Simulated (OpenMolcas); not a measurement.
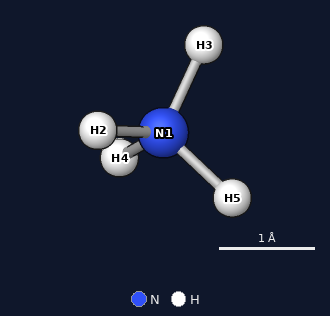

Fig. 1: The structure as given in the input (ball-and-stick view, seen at a tilt; atoms are numbered from 1 in the order of the input). Bond lengths as drawn: H–N 1.02 Å.

## NH4 (charge +1): single-point calculation

- system: NH4, charge +1
- method: HF/STO-3G, UHF (OpenMolcas 26.06)

The geometry comes from this level: PBE0-D4/def2-TZVP.

The input:
```
&GATEWAY
  BASLIB=$CurrDir
  COORD=mol.xyz
  BASIS=STO-3G
  GROUP=NoSym

&SEWARD

&SCF
  UHF
  CHARGE=1
  SCRAMBLE=0.25
  PRORBITALS=1 1
```

File mol.xyz:
```
5

N      0.000010     0.000010     0.000000
H      0.453330    -0.447860     0.801010
H     -0.972430     0.216180     0.235210
H      0.023940    -0.633460    -0.803650
H      0.495160     0.865130    -0.232580
```

Run on 1 thread of Arm Neoverse N1, 24 GiB of memory available, shared host.

Run as:
```bash
export MOLCAS_MEM=1860
pymolcas step1.inp > step1.log
```

Output:
```
--- Start Module: gateway ---

                                              &GATEWAY

                       available to each process: 1.9 GB of memory, 1 thread

 Basis Set     1 Label: N.STO-3G
 Basis set is read from library:.
 basistype.tbl is not found

 Basis Set     2 Label: H.STO-3G
 Basis set is read from library:.
 basistype.tbl is not found

++    Symmetry information:
      ---------------------

                    Character Table for C1

                             E
                    a        1  x, y, xy, Rz, z, xz, Ry, yz, Rx, I
--

++    Basis set information:
      ----------------------

      Basis set label: N.STO-3G.........

      Electronic valence basis set:
      ------------------
      Associated Effective Charge   7.000000 au
      Associated Actual Charge      7.000000 au
      Nuclear Model: Point charge

      Shell  nPrim  nBasis  Cartesian Spherical Contaminant
         s       6       2        X
         p       3       1        X

      Basis set label: H.STO-3G.........

      Electronic valence basis set:
      ------------------
      Associated Effective Charge   1.000000 au
      Associated Actual Charge      1.000000 au
      Nuclear Model: Point charge

      Shell  nPrim  nBasis  Cartesian Spherical Contaminant
         s       3       1        X
--

++    Molecular structure info:
      -------------------------

                    ************************************************
                    **** Cartesian Coordinates / bohr, angstrom ****
                    ************************************************

     Center  Label                x              y              z                     x              y              z
        1      N1               0.000019       0.000019       0.000000              0.000010       0.000010       0.000000
        2      H2               0.856670      -0.846333       1.513690              0.453330      -0.447860       0.801010
        3      H3              -1.837626       0.408521       0.444482             -0.972430       0.216180       0.235210
        4      H4               0.045240      -1.197066      -1.518678              0.023940      -0.633460      -0.803650
        5      H5               0.935717       1.634859      -0.439513              0.495160       0.865130      -0.232580

                    ***************************************
                    *    InterNuclear Distances / bohr    *
                    ***************************************

               1 N1            2 H2            3 H3            4 H4            5 H5
    1 N1       0.000000
    2 H2       1.934274        0.000000
    3 H3       1.934264        3.158654        0.000000
    4 H4       1.934281        3.158589        3.158654        0.000000
    5 H5       1.934271        3.158727        3.158605        3.158694        0.000000

                    *******************************************
                    *    InterNuclear Distances / angstrom    *
                    *******************************************

               1 N1            2 H2            3 H3            4 H4            5 H5
    1 N1       0.000000
    2 H2       1.023574        0.000000
    3 H3       1.023569        1.671487        0.000000
    4 H4       1.023577        1.671454        1.671488        0.000000
    5 H5       1.023572        1.671526        1.671462        1.671509        0.000000

                    **************************************
                    *    Valence Bond Angles / degree    *
                    **************************************
                          Atom centers                 Phi
                      2 H2       1 N1       3 H3       109.47
                      2 H2       1 N1       4 H4       109.47
                      2 H2       1 N1       5 H5       109.47
                      3 H3       1 N1       4 H4       109.47
                      3 H3       1 N1       5 H5       109.47
                      4 H4       1 N1       5 H5       109.47
--

            Nuclear Potential Energy             16.37527007 au

--- Stop Module: gateway /rc=_RC_ALL_IS_WELL_ ---

--- Start Module: seward ---

                                              &SEWARD

                       available to each process: 1.9 GB of memory, 1 thread

               SEWARD will generate:
                  Multipole Moment integrals up to order  2
                  Kinetic Energy integrals
                  Nuclear Attraction integrals (point charge)
                  One-Electron Hamiltonian integrals
                  Velocity integrals
                  Orbital angular momentum around (  0.0000   0.0000  -0.0000 )
                  Velocity quadrupole around (  0.0000   0.0000  -0.0000 )
                  Two-Electron Repulsion integrals

                   Integrals are discarded if absolute value <: 1.00E-14
                   Integral cutoff threshold is set to       <: 1.00E-16

            Nuclear Potential Energy             16.37527007 au

      Basis set specifications :
      Symmetry species         a
      Basis functions            9

--- Stop Module: seward /rc=_RC_ALL_IS_WELL_ ---

--- Start Module: scf ---

                                                &SCF

                       available to each process: 1.9 GB of memory, 1 thread

++    Input section:
      --------------

      Header of the integral files:

      Cartesian coordinates in angstrom:
      -----------------------------------------------------
      No.  Label        X            Y            Z
      -----------------------------------------------------
       1   N1         0.00001000   0.00001000   0.00000000
       2   H2         0.45333000  -0.44786000   0.80101000
       3   H3        -0.97243000   0.21618000   0.23521000
       4   H4         0.02394000  -0.63346000  -0.80365000
       5   H5         0.49516000   0.86513000  -0.23258000
      -----------------------------------------------------
      Nuclear repulsion energy =   16.37527007
--

++    Orbital specifications:
      -----------------------

      Symmetry species               1
                                     a
      Frozen orbitals                0
      Start temperature = 0.500
      End temperature   = 0.010
      Temperature Factor= 0.460
      Deleted orbitals               0
      Total number of orbitals       9
      Number of basis functions      9
--

      Molecular charge                           1.000

++    Optimization specifications:
      ----------------------------

      SCF Algorithm: Conventional USCF
      D(i)-D(i-1) density differences are used
      Number of density matrices in core                 5
      Maximum number of NDDO SCF iterations            400
      Maximum number of HF SCF iterations              400
      Threshold for SCF energy change             1.00E-09
      Threshold for density matrix                1.00E-04
      Threshold for Fock matrix                   1.50E-04
      Threshold for linear dependence             1.00E-09
      Threshold at which DIIS is turned on        1.50E-01
      Maximum depth in the DIIS procedure                5
      Maximum depth in the BFGS Hessian update          30
      Threshold at which QNR/C2DIIS is turned on  7.50E-02
      Threshold for Norm(delta) (QNR/C2DIIS)      1.00E-03
      All orbitals punched on: UHFORB
--

      Input vectors read from INPORB
      Orbital file label: *Guess orbitals
      Start orbitals are scrambled in order to introduce symmetry breaking

++ Convergence information
                               UHF SCF        iterations: Energy and convergence statistics

Iter     Tot. SCF        One-elec.       Two-elec.     Energy      Max Dij or  Max Fij      DNorm      TNorm      AccCon     Time
         Energy          Energy          Energy        Change      Delta Norm                                                in Sec.
   1   -52.487497668   -99.700375280    30.837607537   0.00E+00    2.52E-01*   3.61E+00*    5.09E+00   1.91E+01   None         0.
   2   -54.402847517  -102.584401262    31.806283671  -1.92E+00*   4.08E-01*   2.92E-01*    3.39E+00   1.94E+01   EDIIS        0.
   3   -55.781743535  -103.738547826    31.581534217  -1.38E+00*   9.31E-02*   5.87E-02*    3.11E+00   1.93E+01   EDIIS        0.
   4   -55.858708170  -103.566142240    31.332163996  -7.70E-02*   5.61E-02*   3.12E-02*    4.96E-01   1.92E+01   EDIIS        0.
   5   -55.864264144  -103.626053026    31.386518807  -5.56E-03*   2.87E-02*   1.79E-02*    1.83E-01   1.92E+01   EDIIS        0.
   6   -55.866054311  -103.617920941    31.376596555  -1.79E-03*   1.80E-02*   1.15E-02*    9.77E-02   1.92E+01   EDIIS        0.

       Fermi aufbau procedure completed!
      nOcc(alpha)=    5
      nOcc(beta) =    5

   7   -55.866744688  -103.622630287    31.380615524  -6.90E-04*   3.94E-03*   1.96E-02*    5.82E-02   1.92E+01   c2DIIS       0.
   8   -55.867240382  -103.621443512    31.378933056  -4.96E-04*   3.50E-03*   1.35E-03*    1.37E-02   1.92E+01   QNRc2DIIS    0.
   9   -55.867246594  -103.623778667    31.381261998  -6.21E-06*   4.60E-03*   6.15E-04*    6.06E-03   1.92E+01   QNRc2DIIS    0.
  10   -55.867249720  -103.622955584    31.380435790  -3.13E-06*   5.39E-04    1.64E-04*    7.70E-03   1.92E+01   QNRc2DIIS    0.
  11   -55.867249864  -103.623320425    31.380800487  -1.44E-07*   8.10E-04    1.29E-04     8.79E-04   1.92E+01   QNRc2DIIS    0.
  12   -55.867249967  -103.623326824    31.380806783  -1.03E-07*   1.20E-04    1.59E-05     1.40E-03   1.92E+01   QNRc2DIIS    0.
  13   -55.867249969  -103.623320914    31.380800870  -2.48E-09*   1.88E-05    3.70E-06     2.12E-04   1.92E+01   QNRc2DIIS    0.
  14   -55.867249969  -103.623320377    31.380800334  -9.78E-11    8.86E-06    1.62E-06     3.49E-05   1.92E+01   QNRc2DIIS    0.

       Convergence after  14 Iterations
--

 *****************************************************************************************************************************
 *                                             SCF/KS-DFT Program, Final results                                             *
 *                                                       Final Results                                                       *
 *****************************************************************************************************************************

::    Total SCF energy                                -55.8672499694
      One-electron energy                            -103.6233203774
      Two-electron energy                              31.3808003338
      Nuclear repulsion energy                         16.3752700742
      Kinetic energy (interpolated)                    54.6441355273
      Virial theorem                                    1.0223832700
      Total spin, S(S+1)                               -0.0000000000
      Total spin, S                                    -0.0000000000
      Max non-diagonal density matrix element           0.0000045209
      Max non-diagonal Fock matrix element              0.0000011373

      All orbitals with orbital energies smaller than  E(LUMO)+0.5 are printed

++    Molecular orbitals:
      -------------------

      Title: UHF orbitals (alpha)

      Molecular orbitals for symmetry species 1: a

          Orbital            1         2         3         4         5         6         7         8         9
          Energy          -15.8581   -1.5522   -1.0068   -1.0068   -1.0068    0.2348    0.2993    0.2993    0.2993
          Occ. No.          1.0000    1.0000    1.0000    1.0000    1.0000    0.0000    0.0000    0.0000    0.0000

--

      All orbitals with orbital energies smaller than  E(LUMO)+0.5 are printed

++    Molecular orbitals:
      -------------------

      Title: UHF orbitals (beta)

      Molecular orbitals for symmetry species 1: a

          Orbital            1         2         3         4         5         6         7         8         9
          Energy          -15.8581   -1.5522   -1.0068   -1.0068   -1.0068    0.2348    0.2993    0.2993    0.2993
          Occ. No.          1.0000    1.0000    1.0000    1.0000    1.0000    0.0000    0.0000    0.0000    0.0000

--

++    Molecular charges:
      ------------------

      Mulliken charges per centre and basis function type
      ---------------------------------------------------

                            N1                      H2                      H3                      H4                      H5
                     alpha        beta       alpha        beta       alpha        beta       alpha        beta       alpha        beta
      1s           1.7726      1.7726      0.3209      0.3209      0.3209      0.3209      0.3209      0.3209      0.3209      0.3209
      2px          0.6479      0.6479      0.0000      0.0000      0.0000      0.0000      0.0000      0.0000      0.0000      0.0000
      2pz          0.6479      0.6479      0.0000      0.0000      0.0000      0.0000      0.0000      0.0000      0.0000      0.0000
      2py          0.6479      0.6479      0.0000      0.0000      0.0000      0.0000      0.0000      0.0000      0.0000      0.0000
      Total        3.7162      3.7162      0.3209      0.3209      0.3209      0.3209      0.3209      0.3209      0.3209      0.3209
      Total              7.4325                  0.6419                  0.6419                  0.6419                  0.6419

      Charge           -0.4325                  0.3581                  0.3581                  0.3581                  0.3581

      Total electronic charge=   10.000000

      Total            charge=    1.000000
--

++    Molecular orbitals:
      -------------------

      Title: Natural orbitals

      Molecular orbitals for symmetry species 1: a

          Orbital            1         2         3         4         5         6         7         8         9
          Energy          -15.8581   -1.5511   -1.0071   -1.0073   -1.0072    0.2970    0.2423    0.2982    0.2953
          Occ. No.          2.0000    2.0000    2.0000    2.0000    2.0000    0.0000    0.0000    0.0000    0.0000

--

++    Molecular properties:
      ---------------------

      Charge (e):
                      =    1.0000
      Dipole Moment (debye):
      Origin of the operator (angstrom)=    0.0000    0.0000   -0.0000
                   X= -4.8536E-05               Y= -6.4871E-05               Z= -1.4373E-05           Total=  8.2283E-05
      Center of Charge (angstrom)
                     X=   -0.00000234               Y=   -0.00000630               Z=   -0.00000355
      Quadrupole Moment (debye*angstrom):
      Origin of the operator (angstrom)=    0.0000    0.0000   -0.0000
                  XX= -4.6418E+00              XY= -7.6098E-05              XZ= -1.6082E-05              YY= -4.6415E+00
                  YZ= -6.5290E-05              ZZ= -4.6418E+00
      In traceless form (debye*angstrom)
                  XX= -1.8344E-04              XY= -1.1415E-04              XZ= -2.4124E-05              YY=  3.5848E-04
                  YZ= -9.7934E-05              ZZ= -1.7504E-04
--

--- Stop Module: scf /rc=_RC_ALL_IS_WELL_ ---
--- Module scf spent 1 second ---

.##################.
.# Happy landing! #.
.##################.

    Timing: Wall=2.35 User=1.78 System=0.55
```

Results in brief:

```json
{"quantity": "outcome", "value": "converged"}
{"quantity": "total energy", "value": "−55.867250 hartree"}
{"quantity": "basis functions", "value": "9"}
{"quantity": "HOMO", "value": "−27.40 eV"}
{"quantity": "LUMO", "value": "6.39 eV"}
{"quantity": "wall time", "value": "2.7 s"}
{"quantity": "peak memory", "value": "0.37 GiB"}
```
